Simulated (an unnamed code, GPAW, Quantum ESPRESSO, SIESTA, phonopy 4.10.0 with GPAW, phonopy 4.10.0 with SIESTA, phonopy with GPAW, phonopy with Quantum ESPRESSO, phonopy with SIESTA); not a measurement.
# TlBiS3 (Pm-3m): modes at Γ in several programs, part 2 of 3

Wanted: relaxed cell and Γ modes of TlBiS3 (Pm-3m), from more than one program.

Quantum ESPRESSO 7.5; DFT LDA, scalar-relativistic, plane waves, JTH PAW pseudopotentials (first level; the others are named where they enter).

So far, highest optical zone-centre mode (no LO-TO term) (cm⁻¹): step 5 (force constants by phonopy, Quantum ESPRESSO LDA (own cell)) 261.

The structure was built from a prototype and need not be the compound's stable phase.

## Step 7: Force constants by phonopy, GPAW LDA

Level of this step: DFT LDA, scalar-relativistic, plane waves, GPAW PAW setups (phonopy 4.10.0 with GPAW).

Input file phonons.py:

```python
import numpy as np
import phonopy

ph = phonopy.load('phonopy_disp.yaml', produce_fc=False, is_nac=False)
f = np.load('forces.npy')
ph.forces = f - f.mean(axis=1, keepdims=True)
ph.produce_force_constants()
ph.symmetrize_force_constants()
ph.run_qpoints([[0, 0, 0]])
print('THz', np.round(ph.qpoints.frequencies[0], 3))
ph.set_irreps([0, 0, 0], degeneracy_tolerance=0.05)
ph.show_irreps()
```

Run with:

```
> python phonons.py
```

Log:

```text
THz [-3.325 -3.325 -3.325 -2.931 -2.931 -2.931 -0.725 -0.725 -0.725 -0.
 -0.     0.     7.722  7.722  7.722]

-------------------------------
  Irreducible representations
-------------------------------
q-point: [0. 0. 0.]
Point group: m-3m
Point group at q-point: m-3m

Original rotation matrices:

     1         2         3         4         5         6
 --------  --------  --------  --------  --------  --------
  1  0  0  -1  0  0   0 -1  0   0  1  0  -1  0  0   1  0  0
  0  1  0   0 -1  0   1  0  0  -1  0  0   0 -1  0   0  1  0
  0  0  1   0  0 -1   0  0  1   0  0 -1   0  0  1   0  0 -1

     7         8         9        10        11        12
 --------  --------  --------  --------  --------  --------
  0  1  0   0 -1  0   1  0  0  -1  0  0   0 -1  0   0  1  0
 -1  0  0   1  0  0   0 -1  0   0  1  0  -1  0  0   1  0  0
  0  0  1   0  0 -1   0  0 -1   0  0  1   0  0 -1   0  0  1

    13        14        15        16        17        18
 --------  --------  --------  --------  --------  --------
 -1  0  0   1  0  0   0  1  0   0 -1  0   0  0  1   0  0 -1
  0  1  0   0 -1  0   1  0  0  -1  0  0   1  0  0  -1  0  0
  0  0 -1   0  0  1   0  0 -1   0  0  1   0  1  0   0 -1  0

    19        20        21        22        23        24
 --------  --------  --------  --------  --------  --------
  0  0  1   0  0 -1   0  0  1   0  0 -1   0  0  1   0  0 -1
  0 -1  0   0  1  0  -1  0  0   1  0  0   0  1  0   0 -1  0
  1  0  0  -1  0  0   0 -1  0   0  1  0  -1  0  0   1  0  0

    25        26        27        28        29        30
 --------  --------  --------  --------  --------  --------
  0  0 -1   0  0  1   0  0 -1   0  0  1   0  0 -1   0  0  1
  1  0  0  -1  0  0   0 -1  0   0  1  0  -1  0  0   1  0  0
  0 -1  0   0  1  0  -1  0  0   1  0  0   0  1  0   0 -1  0

    31        32        33        34        35        36
 --------  --------  --------  --------  --------  --------
  0  0 -1   0  0  1   0  1  0   0 -1  0   1  0  0  -1  0  0
[...]
37        38        39        40        41        42
 --------  --------  --------  --------  --------  --------
[...]
43        44        45        46        47        48
 --------  --------  --------  --------  --------  --------
[...]
Transformation matrix:

 1.000  0.000  0.000
 0.000  1.000  0.000
 0.000  0.000  1.000

Rotation matrices after transformation matrix:

     E         i        C4        S4       C4^2       sgh
 --------  --------  --------  --------  --------  --------
[...]
C4        S4       C4^2       sgh       C2        sgd
 --------  --------  --------  --------  --------  --------
[...]
C4^2       sgh       C2        sgd       C3        S6
 --------  --------  --------  --------  --------  --------
[...]
C2        sgd       C3        S6        C4        S4
 --------  --------  --------  --------  --------  --------
[...]
C3        S6        C2        sgd       C3        S6
 --------  --------  --------  --------  --------  --------
[...]
C4        S4        C3        S6        C4        S4
 --------  --------  --------  --------  --------  --------
[...]
0  1  0   0 -1  0   0  0  1   0  0 -1   0  0  1   0  0 -1
  1  0  0  -1  0  0   1  0  0  -1  0  0   0 -1  0   0  1  0

    C3        S6        C2        sgd       C3        S6
 --------  --------  --------  --------  --------  --------
  0 -1  0   0  1  0  -1  0  0   1  0  0   0 -1  0   0  1  0
  0  0  1   0  0 -1   0  0  1   0  0 -1   0  0 -1   0  0  1
 -1  0  0   1  0  0   0  1  0   0 -1  0   1  0  0  -1  0  0

    C2        sgd       C3        S6        C4        S4
 --------  --------  --------  --------  --------  --------
 -1  0  0   1  0  0   0  1  0   0 -1  0   1  0  0  -1  0  0
  0  0 -1   0  0  1   0  0 -1   0  0  1   0  0 -1   0  0  1
  0 -1  0   0  1  0  -1  0  0   1  0  0   0  1  0   0 -1  0

Character table:

  1 (  -3.325): T1u
    ( 3,   0.0) ( 3, 180.0) ( 1,   0.0) ( 1, 180.0) ( 1, 180.0) ( 1,   0.0)
    ( 1,   0.0) ( 1, 180.0) ( 1, 180.0) ( 1,   0.0) ( 1, 180.0) ( 1,   0.0)
    ( 1, 180.0) ( 1,   0.0) ( 1, 180.0) ( 1,   0.0) ( 0,   0.0) ( 0,   0.0)
    ( 1, 180.0) ( 1,   0.0) ( 0,   0.0) ( 0,   0.0) ( 1,   0.0) ( 1, 180.0)
    ( 0,   0.0) ( 0,   0.0) ( 1, 180.0) ( 1,   0.0) ( 0,   0.0) ( 0,   0.0)
    ( 1,   0.0) ( 1, 180.0) ( 0,   0.0) ( 0,   0.0) ( 1,   0.0) ( 1, 180.0)
    ( 0,   0.0) ( 0,   0.0) ( 1, 180.0) ( 1,   0.0) ( 0,   0.0) ( 0,   0.0)
    ( 1, 180.0) ( 1,   0.0) ( 0,   0.0) ( 0,   0.0) ( 1,   0.0) ( 1, 180.0)

  4 (  -2.931): T2u
    ( 3,   0.0) ( 3, 180.0) ( 1, 180.0) ( 1,   0.0) ( 1, 180.0) ( 1,   0.0)
    ( 1, 180.0) ( 1,   0.0) ( 1, 180.0) ( 1,   0.0) ( 1,   0.0) ( 1, 180.0)
    ( 1, 180.0) ( 1,   0.0) ( 1,   0.0) ( 1, 180.0) ( 0,   0.0) ( 0,   0.0)
    ( 1,   0.0) ( 1, 180.0) ( 0,   0.0) ( 0,   0.0) ( 1, 180.0) ( 1,   0.0)
    ( 0,   0.0) ( 0,   0.0) ( 1,   0.0) ( 1, 180.0) ( 0,   0.0) ( 0,   0.0)
    ( 1, 180.0) ( 1,   0.0) ( 0,   0.0) ( 0,   0.0) ( 1, 180.0) ( 1,   0.0)
    ( 0,   0.0) ( 0,   0.0) ( 1,   0.0) ( 1, 180.0) ( 0,   0.0) ( 0,   0.0)
    ( 1,   0.0) ( 1, 180.0) ( 0,   0.0) ( 0,   0.0) ( 1, 180.0) ( 1,   0.0)

  7 (  -0.725): T1u
[...]
10 (   0.000): T1u
[...]
13 (   7.722): T1u
    ( 3,   0.0) ( 3, 180.0) ( 1,   0.0) ( 1, 180.0) ( 1, 180.0) ( 1,   0.0)
    ( 1,   0.0) ( 1, 180.0) ( 1, 180.0) ( 1,   0.0) ( 1, 180.0) ( 1,   0.0)
    ( 1, 180.0) ( 1,   0.0) ( 1, 180.0) ( 1,   0.0) ( 0,   0.0) ( 0,   0.0)
    ( 1, 180.0) ( 1,   0.0) ( 0,   0.0) ( 0,   0.0) ( 1,   0.0) ( 1, 180.0)
    ( 0,   0.0) ( 0,   0.0) ( 1, 180.0) ( 1,   0.0) ( 0,   0.0) ( 0,   0.0)
    ( 1,   0.0) ( 1, 180.0) ( 0,   0.0) ( 0,   0.0) ( 1,   0.0) ( 1, 180.0)
    ( 0,   0.0) ( 0,   0.0) ( 1, 180.0) ( 1,   0.0) ( 0,   0.0) ( 0,   0.0)
    ( 1, 180.0) ( 1,   0.0) ( 0,   0.0) ( 0,   0.0) ( 1,   0.0) ( 1, 180.0)
```

Numbers from this step:

- highest optical zone-centre mode (no LO-TO term): 257.6 cm⁻¹
- lowest optical zone-centre mode: -110.9 cm⁻¹

No LO-TO term; unit eigenvectors of the mass-weighted matrix. Modes at Γ, with each element's share of the kinetic energy (negative means imaginary):

```tsv
mode	frequency (cm⁻¹)	symmetry	Tl %	Bi %	S %
1	-110.9	T1u	3	11	87
2	-110.9	T1u	3	11	87
3	-110.9	T1u	3	11	87
4	-97.8	T2u	0	0	100
5	-97.8	T2u	0	0	100
6	-97.8	T2u	0	0	100
7	-24.2	T1u	57	38	5
8	-24.2	T1u	57	38	5
9	-24.2	T1u	57	38	5
10	0.0	T1u	40	41	19
11	0.0	T1u	40	41	19
12	0.0	T1u	40	41	19
13	257.6	T1u	0	11	89
14	257.6	T1u	0	11	89
15	257.6	T1u	0	11	89
```

The highest optical mode goes from 261 cm⁻¹ in the first level to 258 cm⁻¹ in the same cell.

## Step 8: Side by side: Quantum ESPRESSO LDA JTH PAW 40 (own cell) and GPAW LDA 500

Both runs label their modes, so like is set beside like.

Numbers from this step:

```yaml
root_mean_square_difference: 1.96 cm⁻¹
largest_difference: 3.81 cm⁻¹
```

Optical modes, paired by symmetry label. Frequencies side by side, by row:

```tsv
q (reciprocal lattice)	mode	Quantum ESPRESSO LDA JTH PAW 40 (own cell) (cm⁻¹)	GPAW LDA 500 (cm⁻¹)
0 0 0	1	-110.7	-110.9
0 0 0	2	-110.7	-110.9
0 0 0	3	-110.7	-110.9
0 0 0	4	-97.7	-97.78
0 0 0	5	-97.7	-97.78
0 0 0	6	-97.7	-97.78
0 0 0	7	-23.26	-24.18
0 0 0	8	-23.26	-24.18
0 0 0	9	-23.26	-24.18
0 0 0	13	261.4	257.6
0 0 0	14	261.4	257.6
0 0 0	15	261.4	257.6
```

The largest difference on the solved modes is 3.8 cm⁻¹, 1.5 % of the first level's highest frequency, on a mode that goes from 261 to 258 cm⁻¹.

## Step 9: The level's own cell, SIESTA LDA SZP

A level has its own equilibrium cell, which is sought here; levels that aren't relaxed below take the first one's cell. Strictly confined atomic orbitals (SZP) keep the basis small; forces then carry an error of the basis and a ripple from the real-space grid.

This step: DFT LDA, numerical atomic orbitals (SZP), PseudoDojo norm-conserving pseudopotentials converted to PSML (SIESTA 5.4.2).

Input file relax.py:

```python
import os
import numpy as np
from ase.io import read, write
from ase.units import Rydberg
from ase.calculators.siesta import Siesta
from ase.calculators.siesta.parameters import Species
from ase.constraints import FixSymmetry
from ase.optimize import BFGS
from ase.filters import FrechetCellFilter

def calculator(label):
    return Siesta(label='siesta', directory=label, command='mpirun -n 4 siesta < PREFIX.fdf > PREFIX.out', xc='PW92', basis_set='SZP',
                  energy_shift=0.002 * Rydberg, mesh_cutoff=800 * Rydberg, spin='non-polarized', pseudo_path=os.path.abspath('pseudo'), symlink_pseudos=True,
                  species=[Species(symbol=e, basis_set='SZP', pseudopotential=e + '.psml') for e in ['Tl', 'Bi', 'S']],
                  fdf_arguments={'kgrid.MonkhorstPack': ['8 0 0 0.0', '0 8 0 0.0', '0 0 8 0.0'], 'SCF.DM.Tolerance': 1e-6, 'MaxSCFIterations': 200, 'SCF.MustConverge': True,
                                 'ElectronicTemperature': '0.1 eV', 'SCF.Mixer.Weight': 0.2, 'SCF.Mixer.History': 8, 'Diag.ParallelOverK': True,
                                 'Grid.CellSampling': ['0.5 0.5 0.0', '0.5 0.0 0.5', '0.0 0.5 0.5']})

atoms = read('POSCAR')
atoms.set_constraint(FixSymmetry(atoms, symprec=1e-3))
atoms.calc = calculator('relax')
opt = BFGS(FrechetCellFilter(atoms), trajectory='relax.traj')
if not opt.run(fmax=0.002, steps=80):
    raise RuntimeError('relaxation not converged')
print('cell', atoms.cell.cellpar().round(4), 'volume per atom', round(atoms.get_volume() / len(atoms), 4))
```

Input file POSCAR:

```
Tl Bi S 
 1.0000000000000000
     5.1278784000000011    0.0000000000000000    0.0000000000000000
     0.0000000000000000    5.1278784000000011    0.0000000000000000
     0.0000000000000000    0.0000000000000000    5.1278784000000011
 Tl  Bi  S  
   1   1   3
Direct
  0.0000000000000000  0.0000000000000000  0.0000000000000000
  0.5000000000000000  0.5000000000000000  0.5000000000000000
  0.5000000000000000  0.5000000000000000  0.0000000000000000
  0.5000000000000000  0.0000000000000000  0.5000000000000000
  0.0000000000000000  0.5000000000000000  0.5000000000000000
```

Run with:

```
> python relax.py
```

Log:

```text
[clock times left out]
Step          Energy          fmax
BFGS:    0    -4779.610776        0.618803
BFGS:    1    -4779.626579        0.574466
BFGS:    2    -4779.731104        0.050214
BFGS:    3    -4779.731986        0.004807
BFGS:    4    -4779.731992        0.000083
cell [ 5.2688  5.2688  5.2688 90.     90.     90.    ] volume per atom 29.2519
```

Step by step:

```tsv
step	energy less that of the first step (eV)	volume (Å³)
1	0.0000	134.84
2	-0.0158	135.56
3	-0.1203	145.20
4	-0.1212	146.16
5	-0.1212	146.26
```

```tsv
conventional cell, symmetrised	before	after	change
a (Å)	5.128	5.269	+2.7 %
b (Å)	5.128	5.269	+2.7 %
c (Å)	5.128	5.269	+2.7 %
volume (Å³/atom)	26.97	29.25	+8.5 %
```

The relaxed structure:

```
Tl Bi S
1.0
     5.26875    0.00000    0.00000
     0.00000    5.26875    0.00000
     0.00000    0.00000    5.26875
Tl Bi S
1 1 3
Direct
  0.00000 0.00000 0.00000
  0.50000 0.50000 0.50000
  0.50000 0.50000 0.00000
  0.50000 0.00000 0.50000
  0.00000 0.50000 0.50000
```

Numbers from this step:

```yaml
volume_per_atom: 29.25 Å³
```

Its volume is 8.5 % above that of the first level, more than one functional should allow: the basis or the potentials of one of the two are at fault.

## Step 10: Forces on displaced atoms, SIESTA LDA SZP (own cell)

Input file forces.py:

```python
import os
import numpy as np
from ase.io import read, write
from ase.units import Rydberg
from ase.calculators.siesta import Siesta
from ase.calculators.siesta.parameters import Species
from glob import glob

def calculator(label):
    return Siesta(label='siesta', directory=label, command='mpirun -n 4 siesta < PREFIX.fdf > PREFIX.out', xc='PW92', basis_set='SZP',
                  energy_shift=0.002 * Rydberg, mesh_cutoff=800 * Rydberg, spin='non-polarized', pseudo_path=os.path.abspath('pseudo'), symlink_pseudos=True,
                  species=[Species(symbol=e, basis_set='SZP', pseudopotential=e + '.psml') for e in ['Tl', 'Bi', 'S']],
                  fdf_arguments={'kgrid.MonkhorstPack': ['8 0 0 0.0', '0 8 0 0.0', '0 0 8 0.0'], 'SCF.DM.Tolerance': 1e-6, 'MaxSCFIterations': 200, 'SCF.MustConverge': True,
                                 'ElectronicTemperature': '0.1 eV', 'SCF.Mixer.Weight': 0.2, 'SCF.Mixer.History': 8, 'Diag.ParallelOverK': True,
                                 'Grid.CellSampling': ['0.5 0.5 0.0', '0.5 0.0 0.5', '0.0 0.5 0.5']})

forces = []
for name in sorted(glob('POSCAR-*')):
    atoms = read(name, format='vasp')
    atoms.calc = calculator(name.replace('POSCAR', 'disp'))
    forces.append(atoms.get_forces())
    print(name, 'energy', round(atoms.get_potential_energy(), 6), 'eV  largest force', round(float(abs(forces[-1]).max()), 5), 'eV/A', flush=True)
np.save('forces.npy', np.array(forces))
```

Input file POSCAR:

```
Tl Bi S 
 1.0000000000000000
     5.2687529000000000    0.0000000000000000    0.0000000000000000
     0.0000000000000000    5.2687529000000000    0.0000000000000000
     0.0000000000000000    0.0000000000000000    5.2687529000000000
 Tl  Bi  S  
   1   1   3
Direct
  0.0000000000000000  0.0000000000000000  0.0000000000000000
  0.5000000000000000  0.5000000000000000  0.5000000000000000
  0.5000000000000000  0.5000000000000000  0.0000000000000000
  0.5000000000000000  0.0000000000000000  0.5000000000000000
  0.0000000000000000  0.5000000000000000  0.5000000000000000
```

Input file displace.py:

```python
import phonopy
from phonopy.interface.calculator import read_crystal_structure, write_supercells_with_displacements

cell, info = read_crystal_structure('POSCAR', interface_mode='vasp')
ph = phonopy.Phonopy(cell, supercell_matrix=[1, 1, 1], primitive_matrix='P')
ph.generate_displacements(distance=0.03)
write_supercells_with_displacements('vasp', ph.supercell, ph.supercells_with_displacements)
ph.save('phonopy_disp.yaml')
print(len(ph.supercells_with_displacements), 'displaced supercells of', len(ph.supercell), 'atoms')
```

Run with:

```
> python displace.py
> python forces.py
```

Log:

```text
POSCAR-001 energy -4779.529546 eV  largest force 0.01481 eV/A
POSCAR-002 energy -4779.52778 eV  largest force 0.17903 eV/A
POSCAR-003 energy -4779.528371 eV  largest force 0.1372 eV/A
```

Numbers from this step:

```yaml
net_force_left_over_by_displaced_cell: 0, 1.00e-4, 5.00e-5 eV/Å
```

The largest force components lie between 0.015 and 0.18 eV/Å.

## Step 11: From forces to phonons, SIESTA LDA SZP (own cell)

phonons.py is that of step 7.

Run with:

```
> python phonons.py
```

Log:

```text
THz [-3.772 -3.772 -3.772 -3.562 -3.562 -3.562 -0.779 -0.779 -0.779  0.
  0.     0.     7.457  7.457  7.457]

-------------------------------
  Irreducible representations
-------------------------------
q-point: [0. 0. 0.]
Point group: m-3m
Point group at q-point: m-3m

Original rotation matrices:

     1         2         3         4         5         6
 --------  --------  --------  --------  --------  --------
  1  0  0  -1  0  0   0 -1  0   0  1  0  -1  0  0   1  0  0
  0  1  0   0 -1  0   1  0  0  -1  0  0   0 -1  0   0  1  0
  0  0  1   0  0 -1   0  0  1   0  0 -1   0  0  1   0  0 -1

     7         8         9        10        11        12
 --------  --------  --------  --------  --------  --------
[...]
13        14        15        16        17        18
 --------  --------  --------  --------  --------  --------
[...]
37        38        39        40        41        42
[...]
43        44        45        46        47        48
[...]
Transformation matrix:

 1.000  0.000  0.000
 0.000  1.000  0.000
[...]
C2        sgd       C3        S6        C4        S4
[...]
C3        S6        C2        sgd       C3        S6
[...]
C4        S4        C3        S6        C4        S4
[...]
C3        S6        C2        sgd       C3        S6
 --------  --------  --------  --------  --------  --------
[...]
C2        sgd       C3        S6        C4        S4
 --------  --------  --------  --------  --------  --------
[...]
0  0 -1   0  0  1   0  0 -1   0  0  1   0  0 -1   0  0  1
  0 -1  0   0  1  0  -1  0  0   1  0  0   0  1  0   0 -1  0

Character table:

  1 (  -3.772): T1u
    ( 3,   0.0) ( 3, 180.0) ( 1,   0.0) ( 1, 180.0) ( 1, 180.0) ( 1,   0.0)
    ( 1,   0.0) ( 1, 180.0) ( 1, 180.0) ( 1,   0.0) ( 1, 180.0) ( 1,   0.0)
    ( 1, 180.0) ( 1,   0.0) ( 1, 180.0) ( 1,   0.0) ( 0,   0.0) ( 0,   0.0)
[...]
4 (  -3.562): T2u
[...]
7 (  -0.779): T1u
[...]
10 (  -0.000): T1u
[...]
13 (   7.457): T1u
[...]
( 0,   0.0) ( 0,   0.0) ( 1, 180.0) ( 1,   0.0) ( 0,   0.0) ( 0,   0.0)
    ( 1, 180.0) ( 1,   0.0) ( 0,   0.0) ( 0,   0.0) ( 1,   0.0) ( 1, 180.0)
```

Worked out from the results:

| Quantity | Value |
| --- | --- |
| highest optical zone-centre mode (no LO-TO term) | 248.7 cm⁻¹ |
| lowest optical zone-centre mode | -125.8 cm⁻¹ |

No LO-TO term; unit eigenvectors of the mass-weighted matrix. The modes at Γ (shares of kinetic energy by element, %) (negative means imaginary):

```tsv
mode	frequency (cm⁻¹)	symmetry	Tl %	Bi %	S %
1	-125.8	T1u	2	12	86
2	-125.8	T1u	2	12	86
3	-125.8	T1u	2	12	86
4	-118.8	T2u	0	0	100
5	-118.8	T2u	0	0	100
6	-118.8	T2u	0	0	100
7	-26.0	T1u	58	36	6
8	-26.0	T1u	58	36	6
9	-26.0	T1u	58	36	6
10	0.0	T1u	40	41	19
11	0.0	T1u	40	41	19
12	0.0	T1u	40	41	19
13	248.7	T1u	0	11	89
14	248.7	T1u	0	11	89
15	248.7	T1u	0	11	89
```

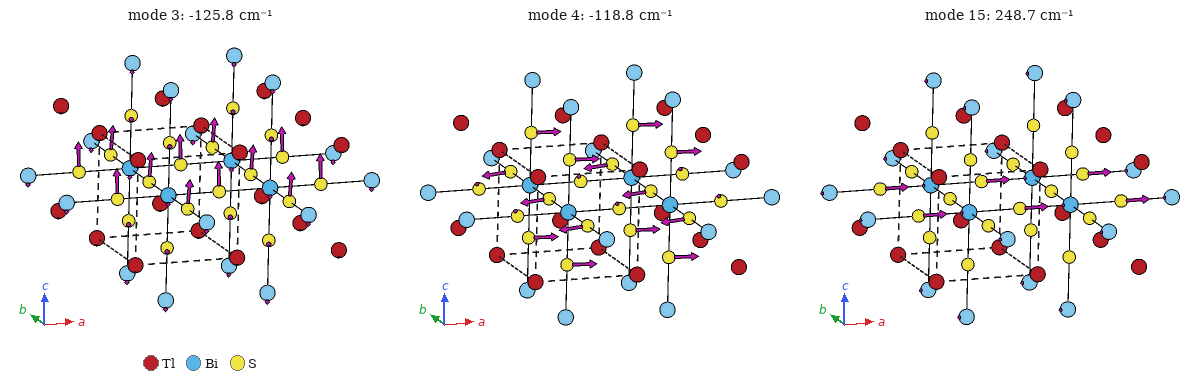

Displacement patterns of modes 3, 4 and 15 at Γ; arrows are exaggerated. 2×2×1 cells are drawn. Some periodic images of atoms are drawn too.

The highest optical mode goes from 261 cm⁻¹ in the first level to 249 cm⁻¹, in a cell 8.5 % larger, which alone would push it that way.

## Step 12: The two compared: Quantum ESPRESSO LDA JTH PAW 40 (own cell) and SIESTA LDA SZP (own cell)

The SIESTA run has an energy shift of 0.002 Ry.

Numbers from this step:

```yaml
root_mean_square_difference: 14.5 cm⁻¹
largest_difference: 21.12 cm⁻¹
```

Optical modes, paired by symmetry label. Frequencies side by side, by row:

```tsv
q (reciprocal lattice)	mode	Quantum ESPRESSO LDA JTH PAW 40 (own cell) (cm⁻¹)	SIESTA LDA SZP (own cell) (cm⁻¹)
0 0 0	1	-110.7	-125.8
0 0 0	2	-110.7	-125.8
0 0 0	3	-110.7	-125.8
0 0 0	4	-97.7	-118.8
0 0 0	5	-97.7	-118.8
0 0 0	6	-97.7	-118.8
0 0 0	7	-23.26	-25.99
0 0 0	8	-23.26	-25.99
0 0 0	9	-23.26	-25.99
0 0 0	13	261.4	248.7
0 0 0	14	261.4	248.7
0 0 0	15	261.4	248.7
```

The largest difference on the solved modes is 21.1 cm⁻¹, 8.1 % of the first level's highest frequency, on a mode that goes from 98i to 119i cm⁻¹.

## Step 13: Forces on displaced atoms, SIESTA LDA TZP

Strictly confined atomic orbitals (TZP) keep the basis small; forces then carry an error of the basis and a ripple from the real-space grid.

This step: DFT LDA, numerical atomic orbitals (TZP), PseudoDojo norm-conserving pseudopotentials converted to PSML (SIESTA 5.4.2).

Changes to forces.py since step 10:

```diff
@@ -9,5 +9,5 @@
 def calculator(label):
-    return Siesta(label='siesta', directory=label, command='mpirun -n 4 siesta < PREFIX.fdf > PREFIX.out', xc='PW92', basis_set='SZP',
-                  energy_shift=0.002 * Rydberg, mesh_cutoff=800 * Rydberg, spin='non-polarized', pseudo_path=os.path.abspath('pseudo'), symlink_pseudos=True,
-                  species=[Species(symbol=e, basis_set='SZP', pseudopotential=e + '.psml') for e in ['Tl', 'Bi', 'S']],
+    return Siesta(label='siesta', directory=label, command='mpirun -n 4 siesta < PREFIX.fdf > PREFIX.out', xc='PW92', basis_set='TZP',
+                  energy_shift=0.005 * Rydberg, mesh_cutoff=800 * Rydberg, spin='non-polarized', pseudo_path=os.path.abspath('pseudo'), symlink_pseudos=True,
+                  species=[Species(symbol=e, basis_set='TZP', pseudopotential=e + '.psml') for e in ['Tl', 'Bi', 'S']],
                   fdf_arguments={'kgrid.MonkhorstPack': ['8 0 0 0.0', '0 8 0 0.0', '0 0 8 0.0'], 'SCF.DM.Tolerance': 1e-6, 'MaxSCFIterations': 200, 'SCF.MustConverge': True,
```

Input file POSCAR:

```
Tl Bi S 
 1.0000000000000000
     5.1278784000000011    0.0000000000000000    0.0000000000000000
     0.0000000000000000    5.1278784000000011    0.0000000000000000
     0.0000000000000000    0.0000000000000000    5.1278784000000011
 Tl  Bi  S  
   1   1   3
Direct
  0.0000000000000000  0.0000000000000000  0.0000000000000000
  0.5000000000000000  0.5000000000000000  0.5000000000000000
  0.5000000000000000  0.5000000000000000  0.0000000000000000
  0.5000000000000000  0.0000000000000000  0.5000000000000000
  0.0000000000000000  0.5000000000000000  0.5000000000000000
```

displace.py is that of step 10.

Run with:

```
> python displace.py
> python forces.py
```

Log:

```text
POSCAR-001 energy -4779.835921 eV  largest force 0.0161 eV/A
POSCAR-002 energy -4779.833216 eV  largest force 0.2459 eV/A
POSCAR-003 energy -4779.834207 eV  largest force 0.18733 eV/A
```

Numbers from this step:

| Property | Result |
| --- | --- |
| net force left over, by displaced cell | 1.00e-5, 8.00e-5, 1.40e-4 eV/Å |

The largest force components lie between 0.016 and 0.25 eV/Å.

(Part 2 of 3 ends here.)

[Host names and launcher messages were left out of these logs when they were recorded.]

[Logs are printed without paths, hosts, clocks, repeated set-up lines and the standing remarks that a program may print on its own settings, such as how far it seeks lower states.]

[Hosts, paths, dates, database ids (printed as entryN), source tags and the programs' standing remarks are cut or masked in the printed files.]
